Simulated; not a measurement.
**Single-point calculation, with input and output: MgGeSb$_{2}$**

The run: single-point calculation of MgGeSb$_{2}$ (P-4m2, 4 atoms in the cell). Method and program: DFT, PBE, plane waves, PAW, no spin polarisation.

The structure was built on a prototype by a generator; it need not be a known phase. The geometry comes from this level: r2SCAN. It belongs to a series of runs on one base structure; here: drawn settings. Figures and captions count atoms from 1; the log counts them from 0 in places.

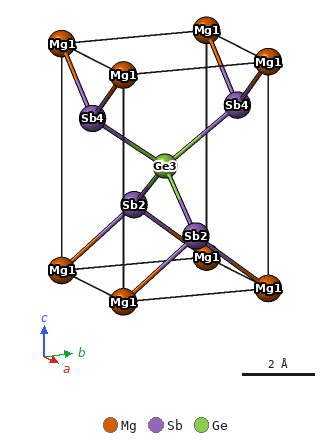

*The structure (ball-and-stick view of the cell of the calculation, seen slightly off an axis; atoms are numbered from 1 in the order of the input). An atom can appear more than once, as a periodic image.*

Near neighbours in the periodic cell (some may lie outside the picture): Mg has 4 Sb at 2.78 Å; Sb has 2 Ge at 2.69 Å and 2 Mg at 2.78 Å; Ge has 4 Sb at 2.69 Å.

Input file
```yaml
crystal:
  lattice:
    - [4.4024110267, 0.0, 0.0]
    - [0.0, 4.4024110267, 0.0]
    - [0.0, 0.0, 6.4951829317]
  atoms:
    - { symbol: Mg, position: [0.0, 0.0, 0.0] }
    - { symbol: Sb, position: [0.0, 0.5, 0.2607511156] }
    - { symbol: Ge, position: [0.5, 0.5, 0.5] }
    - { symbol: Sb, position: [0.5, 0.0, 0.7392488844] }
kpoints:
  mp_grid: { grid: [4, 4, 2] }
hamiltonian:
  xc: pbe
scf:
  occupations: { method: fermi_dirac, width: 0.02 }
output:
  optics:
    e_range: [0, 15]
    de: 0.1
    sigma: 0.4
    scissors: 0
    scheme: fermi_dirac
    drude_damping: 0.02
    bands: auto
```

Command:
```bash
dft run input.yaml --threads 4 --pin off --max-ram 3686MiB --backend cpu --events-out ev --progress --plain --runs-dir out
```

What the program printed
```
Engine: dft, aarch64-unknown-linux-gnu
Pseudopotentials: kind: paw
Pseudopotential: Mg, paw, valence charge 10, recommended cutoff 420 eV (normal), Mg.paw
Pseudopotential: Sb, paw, valence charge 15, recommended cutoff 420 eV (normal), Sb.paw
Pseudopotential: Ge, paw, valence charge 14, recommended cutoff 420 eV (normal), Ge.paw
Functional definition: PBE
  parameter kappa = 0.804
  parameter beta = 0.06672455060314922
  exchange = pbe_x(kappa = kappa, mu = beta*pi^2/3)
  correlation = pbe_c(beta = beta)
Crystal: 4 atoms, lattice volume = 125.885 Å³
Basis set: ecut = 420 eV, 2453 PW (Γ)
Bands: 33, of which v1, the nominal top of the filled ones, is band 27 counted from 1 (26 counted from 0)
Symmetry: 8 space group operations
Space group: P-4m2 (ITA 115), of the structure as read, at distance tolerance 5.0e-5 Å
k-points: 12 of 32
Non-local potential: Mg, projectors of the file, l = 0: 3, l = 1: 2, l = 2: 1
Non-local potential: Sb, projectors of the file, l = 0: 2, l = 1: 2, l = 2: 2, l = 3: 2
Non-local potential: Ge, projectors of the file, l = 0: 2, l = 1: 2, l = 2: 3, l = 3: 1
PAW form: soft (Blöchl's): semilocal exchange-correlation on the pseudo side does not see the compensation charge
PAW one-centre angular grid: Mg, 110 points (default); XC on 64 Gauss nodes
PAW one-centre angular grid: Sb, 590 points (default); XC on 64 Gauss nodes
PAW one-centre angular grid: Ge, 590 points (default); XC on 64 Gauss nodes
Initial density: superposition of atomic densities (neutral atoms: chi_scale 0, normalization atom), corrected by the library's trained network
Initial wavefunctions: pseudopotential atomic-orbital guess
Functional: x = pbe(κ = 0.804, μ = 0.2195149727645171), c = pbe(β = 0.06672455060314922)
SCF iter   1: F=—  HF=-19187.863541 eV  |F-HF|=—  |Δ(HF+E_count)|=         —  Δρ=1.41e-3  dr2=5.21e-3  ethr=1.77e-3  ⟨swp⟩=6.8  Hψ=1696  notcnv=0
preconditioner: auto → LDOS  [insulator: Δε(μ)=0.088 eV  Ē_g=7.868 eV  σ=0.020 eV  W_gap=0.70  n_scr=28 (ndim 8)  ℏωp=13.2 eV  f_vac=0.088  D(μ)=2.64/eV (n_scr^D=16)  ε∞_Penn≈3.8  β→1.0]
SCF iter   2: F=—  HF=-19187.861083 eV  |F-HF|=—  |Δ(HF+E_count)|=   2.46e-3  Δρ=6.63e-4  dr2=9.63e-4  ethr=9.65e-6  ⟨swp⟩=2.1  Hψ=854  notcnv=0  defer=16
SCF iter   3: F=—  HF=-19187.860946 eV  |F-HF|=—  |Δ(HF+E_count)|=   1.37e-4  Δρ=2.89e-4  dr2=2.00e-4  ethr=1.78e-6  ⟨swp⟩=2.0  Hψ=712  notcnv=0  defer=16
SCF iter   4: F=—  HF=-19187.860909 eV  |F-HF|=—  |Δ(HF+E_count)|=   3.76e-5  Δρ=9.85e-5  dr2=1.52e-5  ethr=3.71e-7  ⟨swp⟩=2.0  Hψ=656  notcnv=0  defer=16
SCF iter   5: F=—  HF=-19187.860912 eV  |F-HF|=—  |Δ(HF+E_count)|=   3.87e-6  Δρ=4.14e-5  dr2=3.75e-6  ethr=2.82e-8  ⟨swp⟩=2.0  Hψ=656  notcnv=0  defer=16
SCF iter   6: F=—  HF=-19187.860908 eV  |F-HF|=—  |Δ(HF+E_count)|=   4.72e-6  Δρ=9.96e-6  dr2=1.18e-7  ethr=6.95e-9  ⟨swp⟩=2.0  Hψ=656  notcnv=0  defer=16
SCF iter   7: F=—  HF=-19187.860908 eV  |F-HF|=—  |Δ(HF+E_count)|=   4.53e-8  Δρ=2.22e-6  dr2=7.99e-9  ethr=2.18e-10  ⟨swp⟩=2.0  Hψ=658  notcnv=0  defer=16
SCF iter   8: F=—  HF=-19187.860908 eV  |F-HF|=—  |Δ(HF+E_count)|=   1.54e-9  Δρ=6.32e-7  dr2=3.60e-10  ethr=1.48e-11  ⟨swp⟩=2.2  Hψ=676  notcnv=0  defer=16
SCF iter   9: F=—  HF=-19187.860908 eV  |F-HF|=—  |Δ(HF+E_count)|=  3.06e-10  Δρ=1.80e-7  dr2=3.53e-11  ethr=1.00e-12  ⟨swp⟩=2.2  Hψ=685  notcnv=0  defer=16
SCF iter  10: F=-19187.860908 eV  HF=-19187.860908 eV  |F-HF|=0.00e0  |Δ(HF+E_count)|=  7.28e-12  Δρ=7.97e-8  dr2=8.94e-12  ethr=1.00e-12  ⟨swp⟩=7.5  Hψ=1274  notcnv=0
SCF 1 converged in 10 iterations: F = -19187.860908 eV  dr2 = 8.94e-12
  greatest PAW one-centre occupation: 1.000 electrons in one spin orbital (limit 2), on the Mg atom at site 0 (counted from 0), in its partial waves of l = 0
```

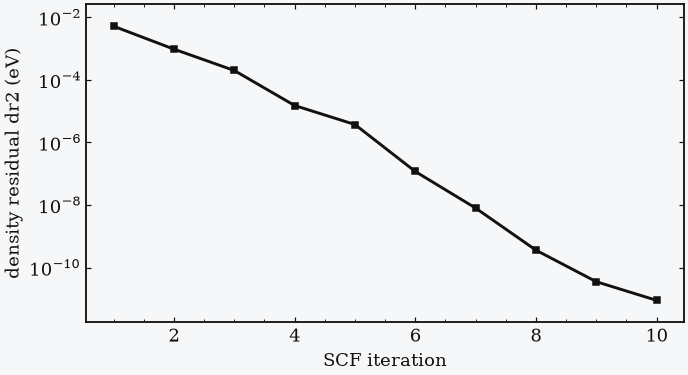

*Convergence of the self-consistent field: density residual dr2 against the SCF iteration.*

The residual falls at every step.

```
NSCF: frozen V_eff on 12 k-points
Optics k sum: 0 of 12 k-points
Optics k sum: 1 of 12 k-points
Optics k sum: 2 of 12 k-points
Optics k sum: 3 of 12 k-points
Optics k sum: 4 of 12 k-points
Optics k sum: 5 of 12 k-points
Optics k sum: 6 of 12 k-points
Optics k sum: 7 of 12 k-points
Optics k sum: 8 of 12 k-points
Optics k sum: 9 of 12 k-points
Optics k sum: 10 of 12 k-points
Optics k sum: 11 of 12 k-points
Optics k sum: 12 of 12 k-points
Optics k sum: 0 of 12 k-points
Optics k sum: 1 of 12 k-points
Optics k sum: 2 of 12 k-points
Optics k sum: 3 of 12 k-points
Optics k sum: 4 of 12 k-points
Optics k sum: 5 of 12 k-points
Optics k sum: 6 of 12 k-points
Optics k sum: 7 of 12 k-points
Optics k sum: 8 of 12 k-points
Optics k sum: 9 of 12 k-points
Optics k sum: 10 of 12 k-points
Optics k sum: 11 of 12 k-points
Optics k sum: 12 of 12 k-points
Optics k sum: 0 of 12 k-points
Optics k sum: 1 of 12 k-points
Optics k sum: 2 of 12 k-points
Optics k sum: 3 of 12 k-points
Optics k sum: 4 of 12 k-points
Optics k sum: 5 of 12 k-points
Optics k sum: 6 of 12 k-points
Optics k sum: 7 of 12 k-points
Optics k sum: 8 of 12 k-points
Optics k sum: 9 of 12 k-points
Optics k sum: 10 of 12 k-points
Optics k sum: 11 of 12 k-points
Optics k sum: 12 of 12 k-points
Optics k sum: 0 of 12 k-points
Optics k sum: 1 of 12 k-points
Optics k sum: 2 of 12 k-points
Optics k sum: 3 of 12 k-points
Optics k sum: 4 of 12 k-points
Optics k sum: 5 of 12 k-points
Optics k sum: 6 of 12 k-points
Optics k sum: 7 of 12 k-points
Optics k sum: 8 of 12 k-points
Optics k sum: 9 of 12 k-points
Optics k sum: 10 of 12 k-points
Optics k sum: 11 of 12 k-points
Optics k sum: 12 of 12 k-points
output.optics: what the bands over the 141 summed would add to eps1, eps2 and the energy-loss function is held between a lower and an upper bound (4 Lanczos steps). eps1, eps2 and their loss function (loss_summed_bands) are given on every row as the summed bands alone make them. Along an axis, on a row where the two bounds hold the loss function to about 1 % of the greater of itself and 0.5 % of |1/eps|, its cell (loss_completed) is given, with the completed eps1 and eps2 that it is formed of (a cell that is left empty reads nan in the table and null in the record). The two bounds hold it so along every axis on all 150 rows up to 15.000 eV. The run works to bound the rows up to 32.225 eV and no higher ones: a peak of the loss function over that energy may be left empty with no warning. To have the run work for it, set output.optics.bands.spectra_wanted_up_to to a higher energy. perfect_screening_sum, loss_f_sum_n_eff and, beside carriers, perfect_screening_limit are those of loss_summed_bands: over the bounded function the two sums would run over rows that are not all bounded, and lack what the bands left out lay past the top of the energy grid. Bounded is said of the bands left out alone, which are those that the basis at basis.ecutwfc holds: it says nothing of that cutoff, of the k-point mesh, of what the sum inside its cells errs by (eps2_relative_error), of the factors of all_electron_strengths, nor of how far the SCF is converged. The bands left out are taken at the k-points, and what their mean over the points' cells stands off that by is in neither bound: the run's estimate of it, which the test of a row counts in, is 0.09 % of |eps| at the most among the values given; where the mean stood off by over 0.5 % the points' spread read 0.1 to 3 times that
SCF converged after 10 iterations
Free energy (F): -19187.860908 eV
Harris-Foulkes:  -19187.860908 eV  (|F-HF|=0.00e0)
Internal energy: -19187.857661 eV  (E = F + TS)
E sigma→0 (E₀):  -19187.859284 eV
Entropy (-TS):   -0.003247 eV (-0.812 meV/atom)
Fermi energy:    6.411246 eV
--- Per-component energies (eV) ---
  E_band       = -953.937324
  E_kinetic    = 600.586922
  E_local      = -8159.400836  (includes V_loc(G=0)·N_el)
  E_nonlocal   = 1239.047241
  E_hartree    = 3495.215341
  E_xc         = -380.230088
  E_vxc        = -292.907635  (∫ρ·V_xc dr)
  E_paw        = -11464.060903  (= ΣΔE_a)
  E_vpaw       = -1331.694113  (= ΣTr[D̂ρ^β])
  E_aug_tail   = 0.000292  (compensation charges beyond the density's cutoff)
  E_ewald      = -4519.015630
  E_smearing   = -0.003247  (= −TS)
  E_closure    = 0.000000  (closes the sum)
  Σ components = -19187.860908   (vs F -19187.860908, Δ=0.00e0)
--- Band table (eV; the first three rows and the last of 12) ---
  k-point 0: bands = ["-69.2730", "-36.0369", "-36.0369", "-36.0084", "-22.1855", "-22.1855", "-22.1842", "-22.1832", "-22.0854", "-22.0832", "-22.0547", "-22.0547", "-22.0319", "-22.0318", "-18.4515", "-18.4515", "-18.4496", "-18.4458", "-18.4324", "-4.9280", "-2.5399", "-0.0125", "3.8601", "3.8601", "5.6941", "5.9727", "6.4798", "6.4798", "7.2749", "9.1825", "9.2826", "9.2826", "9.7244"]
  k-point 1: bands = ["-69.2730", "-36.0369", "-36.0369", "-36.0084", "-22.1855", "-22.1855", "-22.1841", "-22.1834", "-22.0850", "-22.0837", "-22.0547", "-22.0547", "-22.0322", "-22.0315", "-18.4515", "-18.4515", "-18.4497", "-18.4457", "-18.4324", "-4.7516", "-3.1340", "1.0762", "3.7802", "4.0563", "4.0563", "5.8200", "5.8200", "7.0333", "7.2715", "9.6762", "10.3041", "10.5953", "10.5953"]
  k-point 2: bands = ["-69.2730", "-36.0370", "-36.0369", "-36.0084", "-22.1860", "-22.1855", "-22.1836", "-22.1819", "-22.0855", "-22.0839", "-22.0553", "-22.0548", "-22.0315", "-22.0303", "-18.4535", "-18.4513", "-18.4477", "-18.4451", "-18.4327", "-4.5852", "-2.5488", "-0.1903", "2.8784", "4.1091", "4.4036", "4.9904", "6.3909", "6.7904", "9.1189", "9.4689", "9.5041", "9.8594", "11.3964"]
  k-point 11: bands = ["-69.2730", "-36.0371", "-36.0371", "-36.0084", "-22.1872", "-22.1857", "-22.1800", "-22.1800", "-22.0858", "-22.0858", "-22.0564", "-22.0554", "-22.0280", "-22.0280", "-18.4541", "-18.4541", "-18.4460", "-18.4415", "-18.4337", "-2.4369", "-2.4369", "-2.3287", "2.7128", "3.3115", "3.5883", "3.5883", "3.9820", "8.6833", "9.9418", "10.0032", "10.0032", "10.4158", "10.4158"]
```

Key numbers

- outcome: converged
- space group (tolerance 0.01 Å): P-4m2 (115)
- electrons treated: 54
- free energy: −19187.8609 eV
- Fermi energy: 6.411 eV
- band gap: none (metallic)
- hardware: 4 threads of Arm Neoverse V2, 24 GiB of memory available, shared host
- wall time: 76 s (CPU time 4.8 min)
- peak memory: 1 GiB

Notes

Settings chosen away from the usual ones: drawn settings. Warnings of the run: the optical spectrum is taken on partly filled bands. The k-point mesh is coarse for a cell of this size, so the results may not be converged.
